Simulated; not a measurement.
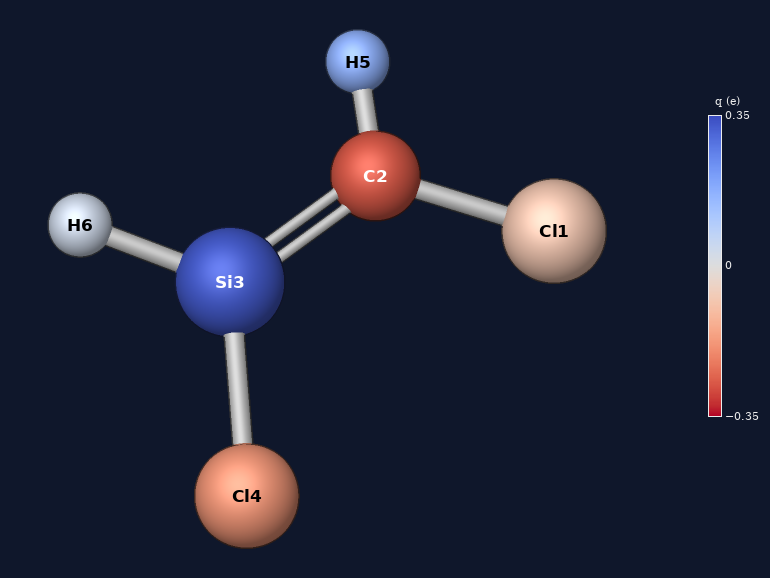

Atoms are coloured by their Mulliken charges. Computed geometry: PBE0-D4/def2-TZVP optimisation. No frequency run is at hand to confirm it as a minimum. Properties computed with RKS PBE0-D4/def2-TZVP.

List the Mulliken charges.

```json
{"atom": "Cl1", "value (e)": "−0.08"}
{"atom": "C2", "value (e)": "−0.27"}
{"atom": "Si3", "value (e)": "0.32"}
{"atom": "Cl4", "value (e)": "−0.18"}
{"atom": "H5", "value (e)": "0.16"}
{"atom": "H6", "value (e)": "0.04"}
```

Mulliken values depend strongly on the basis set and can even reverse the polarity of a bond.

The PBE0-D4/def2-TZVP relaxation behind this (6 atoms in its input) took 32 s of wall time on 2 threads of Intel Xeon Platinum 8259CL. The host was shared with other jobs. The program was a development build.
